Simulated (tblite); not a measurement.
# C3H6F2O (SMILES CC(O)(F)CF): IPEA1-xTB

What is the solvation energy at fixed shape (ALPB, cs2) of C3H6F2O at IPEA1-xTB? Input form: a Python script.

Program for the calculation: tblite 0.8.0.

1 further run of the same task is left out (set aside as unsound or not needed).

## Step 1: Starting point

C3H6F2O has 12 atoms, charge 0, and is taken as a singlet. As SMILES, `CC(O)(F)CF`. Geometry: relaxed at PBE0-D4/def2-TZVP. This is one conformer, not always the lowest.

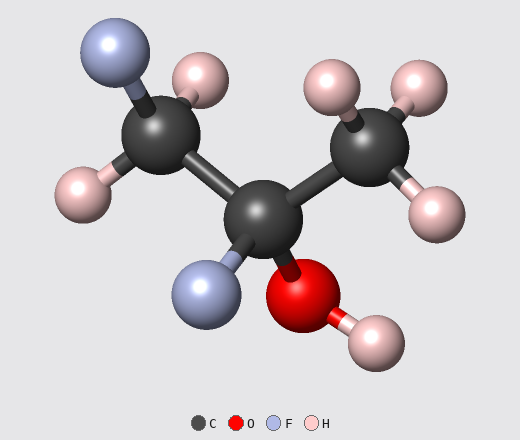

The structure, seen from a chosen angle (carbon dark grey, oxygen red, fluorine light blue, hydrogen pink).

## Step 2: A calculation of the kind “dissociation” at IPEA1-xTB

molecule.sdf

```

     RDKit          3D

 12 11  0  0  0  0  0  0  0  0999 V2000
   -1.2238    0.3730   -0.2233 C   0  0  0  0  0  0  0  0  0  0  0  0
    0.2074   -0.0837   -0.3618 C   0  0  1  0  0  0  0  0  0  0  0  0
    0.3346   -1.4059   -0.7332 O   0  0  0  0  0  0  0  0  0  0  0  0
    0.8001    0.7162   -1.3331 F   0  0  0  0  0  0  0  0  0  0  0  0
    1.0277    0.0538    0.9064 C   0  0  0  0  0  0  0  0  0  0  0  0
    0.9554    1.3397    1.3844 F   0  0  0  0  0  0  0  0  0  0  0  0
   -1.7442   -0.2407    0.5130 H   0  0  0  0  0  0  0  0  0  0  0  0
   -1.2577    1.4155    0.0904 H   0  0  0  0  0  0  0  0  0  0  0  0
   -1.7302    0.2840   -1.1875 H   0  0  0  0  0  0  0  0  0  0  0  0
   -0.2636   -1.5831   -1.4656 H   0  0  0  0  0  0  0  0  0  0  0  0
    0.6426   -0.6288    1.6677 H   0  0  0  0  0  0  0  0  0  0  0  0
    2.0696   -0.1851    0.6817 H   0  0  0  0  0  0  0  0  0  0  0  0
  2  1  1  0
  3  2  1  0
  2  4  1  6
  5  2  1  0
  6  5  1  0
  7  1  1  0
  8  1  1  0
  9  1  1  0
 10  3  1  0
 11  5  1  0
 12  5  1  0
M  END
$$$$
```

script.py

```python
"""IPEA1-xTB bond snapping energies"""
import json
import numpy as np
from tblite.interface import Calculator
from rdkit import Chem

mol = Chem.MolFromMolFile("molecule.sdf", removeHs=False, sanitize=False)
symbols = [a.GetSymbol() for a in mol.GetAtoms()]
numbers = np.array([a.GetAtomicNum() for a in mol.GetAtoms()])
positions = mol.GetConformer().GetPositions() / 0.529177210903

def run(atoms, charge, uhf):
    calculator = Calculator("IPEA1-xTB", numbers[atoms], positions[atoms], charge=charge, uhf=uhf)
    calculator.set("verbosity", 0)
    calculator.add("spin-polarization", 1.0)
    return calculator.singlepoint()

wfn = run(list(range(len(numbers))), 0, 0)
a, b = [0, 1, 2, 3, 4, 5, 6, 7, 8, 9, 10], [11]  # atoms on either side of the bond
channels = [[0, 1, 0, 1], [1, 0, -1, 0]]  # charge and unpaired electrons of a, then of b
print(f"whole molecule: E = {wfn.get('energy'):.8f} Eh")
print("fragment a:", " ".join(symbols[i] for i in a), "  fragment b:", " ".join(symbols[i] for i in b))
de = []
for qa, na, qb, nb in channels:
    ea, eb = run(a, qa, na).get("energy"), run(b, qb, nb).get("energy")
    de.append(float(ea + eb - wfn.get("energy")))
    print(f"a({qa:+d}, {na}) + b({qb:+d}, {nb}): E(a) = {ea:.6f}, E(b) = {eb:.6f} Eh, snapping energy {de[-1] * 2625.4996:.3f} kJ/mol")
out = {k: np.asarray(wfn.get(k)).tolist() for k in ("energy", "gradient", "charges", "dipole", "orbital-energies", "orbital-occupations")}
out.update(symbols=symbols, positions=(positions * 0.529177210903).tolist(), snap=de)
json.dump(out, open("results.json", "w"))
```

Run with:

```sh
python script.py
```

Output:

```text
whole molecule: E = -26.21600485 Eh
fragment a: C C O F C F H H H H H   fragment b: H
a(+0, 1) + b(+0, 1): E(a) = -25.525430, E(b) = -0.422487 Eh, snapping energy 703.866 kJ/mol
a(+1, 0) + b(-1, 0): E(a) = -25.004900, E(b) = -0.620929 Eh, snapping energy 1549.507 kJ/mol
```

It took 0.67 s on 1 thread of Intel Xeon at 2.50GHz (Skylake/Cascade Lake), shared host; peak memory 0.068 GiB.

## Step 3: A calculation of the kind “dissociation” at IPEA1-xTB (ALPB cs2)

molecule.sdf is that of step 2.

calc.py

```python
import json
import numpy as np
from tblite.interface import Calculator
from rdkit import Chem

mol = Chem.MolFromMolFile("molecule.sdf", removeHs=False, sanitize=False)
symbols = [a.GetSymbol() for a in mol.GetAtoms()]
numbers = np.array([a.GetAtomicNum() for a in mol.GetAtoms()])
positions = mol.GetConformer().GetPositions() / 0.529177210903

def run(atoms, charge, uhf):
    calc = Calculator("IPEA1-xTB", numbers[atoms], positions[atoms], charge=charge, uhf=uhf)
    calc.set("verbosity", 0)
    calc.add("spin-polarization", 1.0)
    calc.add("alpb-solvation", "cs2")
    return calc.singlepoint()

res = run(list(range(len(numbers))), 0, 0)
a, b = [0, 1, 2, 3, 4, 5, 6, 7, 9, 10, 11], [8]  # atoms on either side of the bond
channels = [[0, 1, 0, 1], [1, 0, -1, 0]]  # charge and unpaired electrons of a, then of b
print(f"whole molecule: E = {res.get('energy'):.8f} Eh")
print("fragment a:", " ".join(symbols[i] for i in a), "  fragment b:", " ".join(symbols[i] for i in b))
de = []
for qa, na, qb, nb in channels:
    ea, eb = run(a, qa, na).get("energy"), run(b, qb, nb).get("energy")
    de.append(float(ea + eb - res.get("energy")))
    print(f"a({qa:+d}, {na}) + b({qb:+d}, {nb}): E(a) = {ea:.6f}, E(b) = {eb:.6f} Eh, snapping energy {de[-1] * 27.211386:.3f} eV")
out = {k: np.asarray(res.get(k)).tolist() for k in ("energy", "gradient", "charges", "dipole", "orbital-energies", "orbital-occupations")}
out.update(symbols=symbols, positions=(positions * 0.529177210903).tolist(), snap=de)
json.dump(out, open("results.json", "w"))
```

Run with:

```sh
python calc.py
```

Output:

```text
whole molecule: E = -26.22150074 Eh
fragment a: C C O F C F H H H H H   fragment b: H
a(+0, 1) + b(+0, 1): E(a) = -25.527857, E(b) = -0.418884 Eh, snapping energy 7.477 eV
a(+1, 0) + b(-1, 0): E(a) = -25.057904, E(b) = -0.736476 Eh, snapping energy 11.623 eV
```

Wall time 0.67 s (1 thread of Intel Xeon at 2.50GHz (Skylake/Cascade Lake), shared host); peak memory 0.069 GiB.

## Step 4: What came out

At IPEA1-xTB:

```
                                        quantity         value
                         gas phase: total energy  -26.21600 Eh
                        gas phase: dipole moment        3.79 D
                          gas phase: HOMO energy     -13.01 eV
                          gas phase: LUMO energy      -5.91 eV
                        gas phase: HOMO–LUMO gap       7.09 eV
             gas phase: largest force on an atom    0.613 eV/Å
                         ALPB, cs2: total energy  -26.22150 Eh
                        ALPB, cs2: dipole moment        3.89 D
                          ALPB, cs2: HOMO energy     -13.09 eV
                          ALPB, cs2: LUMO energy      -5.95 eV
                        ALPB, cs2: HOMO–LUMO gap       7.14 eV
             ALPB, cs2: largest force on an atom    0.645 eV/Å
energy change from gas to solvent at fixed shape     -0.150 eV
```

What this shows: The solvent model (ALPB, cs2) lowers the energy by 0.15 eV (−14.4 kJ/mol) at the same shape. The largest force (ALPB, cs2) is 0.65 eV/Å: the shape isn't a stationary point for this species at this level. The largest force (gas phase) is 0.61 eV/Å: the shape isn't a stationary point for this species at this level. Mulliken charges (gas phase) run from -0.31 on O3 to +0.23 on H10. Mulliken charges (ALPB, cs2) run from -0.32 on O3 to +0.24 on H10.
